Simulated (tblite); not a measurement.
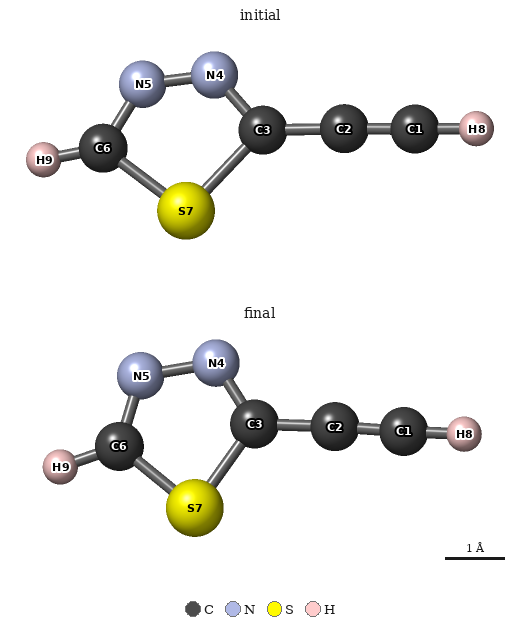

The structure of C4H2N2S before (top) and after (bottom) a relaxation, at one scale.

The picture is a ball-and-stick view, seen at a tilt.

Computed with GFN2-xTB geometry optimisation, gas phase (tblite 0.8.0). 

**What changed between the two?**

The atom that moves furthest after the best rigid fit is H9 (0.34 Å). Largest moves by element: H 0.34 Å, C 0.28 Å, N 0.18 Å, S 0.15 Å. Near-neighbour distances that change, for instance: C3–S7 1.904 → 1.769 Å, C6–S7 1.855 → 1.736 Å, N4–N5 1.253 → 1.316 Å, C6–H9 1.045 → 1.071 Å. Among the angles between lasting bonds that change: N5–C6–S7 97.2° → 114.5°, N4–C3–S7 95.8° → 112.9°, N4–N5–C6 126.5° → 113.9°. After 29 geometry steps the energy has fallen by 37.0 kcal/mol. The run took 0.15 s on 1 thread of Arm Neoverse V1, with other jobs on the host.
